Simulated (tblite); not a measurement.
# C$_{5}$H$_{11}$: frequency calculation

System: C$_{5}$H$_{11}$, multiplicity 2, SMILES CC[C](C)C.
Method: GFN2-xTB harmonic vibrations, gas phase (tblite 0.8.0).

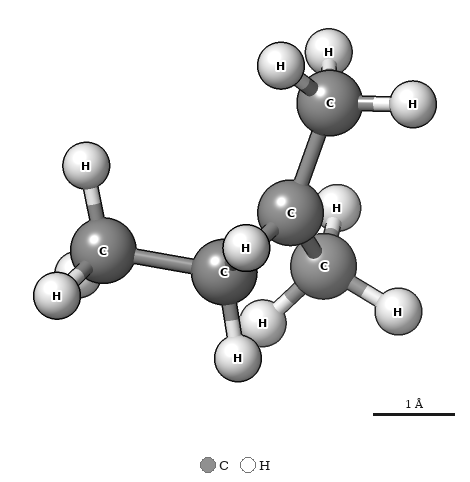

Figure 1. The structure (ball-and-stick view, seen at a tilt). Bond lengths as drawn: C–C 1.48 to 1.54 Å and C–H 1.09 to 1.10 Å.

## The input
```
{"job": {"kind": "ir", "xc": "GFN2-xTB", "basis": "xTB"}, "charge": 0, "multiplicity": 2}
C      1.830570    -0.378444    -0.666523
C      0.975199    -0.260722     0.609522
C     -0.449997     0.029694     0.304227
C     -1.410895    -1.082624     0.098590
C     -0.930953     1.434129     0.293984
H      1.784815     0.546202    -1.236765
H      1.462463    -1.186915    -1.293400
H      2.868385    -0.579741    -0.410536
H      1.056702    -1.202173     1.161108
H      1.394013     0.537388     1.228880
H     -2.133124    -0.842805    -0.683825
H     -0.891770    -2.000535    -0.171360
H     -1.989013    -1.287501     1.009509
H     -1.794597     1.551313    -0.359903
H     -1.238229     1.762046     1.296050
H     -0.144356     2.113066    -0.034941
```

The first line tells a small driver script what to run in tblite; the rest is the geometry in Å.

Launched with:
```bash
OMP_NUM_THREADS=1 python <driver script> task.json out
```

## What the program printed
```
mode    cm-1     km/mol
  1     -27.0      0.16
  2      37.9      0.45
  3      62.3      0.17
  4     151.8      4.57
  5     205.6      0.03
  6     347.0      1.78
  7     382.4      0.06
  8     413.0      1.79
  9     793.0      0.40
 10     819.5      4.96
 11     964.0      0.37
 12     973.3      1.11
 13     986.0      1.21
 14    1018.7      4.36
 15    1034.5      3.02
 16    1057.5     11.27
 17    1058.0      1.52
 18    1231.0      2.72
 19    1291.3     14.90
 20    1318.8     14.70
 21    1334.0     29.09
 22    1394.4      2.84
 23    1397.5      0.66
 24    1408.7      0.90
 25    1470.8      0.01
 26    1472.1      2.86
 27    1480.5      0.57
 28    1488.3      1.84
 29    1491.1      2.39
 30    1499.3      2.28
 31    1504.8      1.50
 32    2866.3     17.91
 33    2871.4     74.86
 34    2940.1     44.20
 35    2949.9     42.84
 36    2975.4     34.36
 37    2998.3     30.61
 38    3003.7     48.35
 39    3019.8     34.03
 40    3025.3     56.98
 41    3035.9     53.86
 42    3039.7     29.68
ZPE 375.867  H(298)-E 399.543  G(298)-E 291.363 kJ/mol  S 362.84 J/(mol K)
```

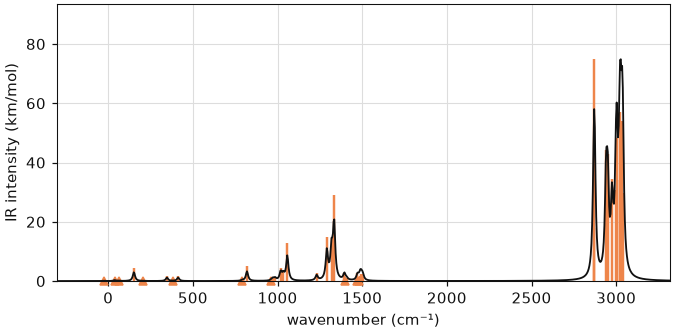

Figure 2. Harmonic infrared spectrum, unscaled: sticks (degenerate modes added up, dark ones marked on the axis) with a Lorentzian envelope of 16 cm⁻¹ full width, scaled to the tallest stick; imaginary modes are drawn at negative wavenumbers. 42 modes from 27i to 3040 cm⁻¹, 1 imaginary beyond 8i (27i cm⁻¹): not a clean minimum; so soft a mode can be a shallow saddle, an incomplete relaxation or noise of the force constants. The strongest line is at 2871 cm⁻¹ (75 km/mol).

## Summary

| quantity | value |
| --- | --- |
| outcome | converged |
| total energy | −442.0402 eV |
| zero-point energy | 89.8340 kcal/mol |
| hardware | 1 CPU thread, shared host |
| wall time | 0.84 s |
| peak memory | 0.57 GiB |

Hardware used: one thread of Intel Xeon Platinum 8259CL. The machine was shared with other jobs.
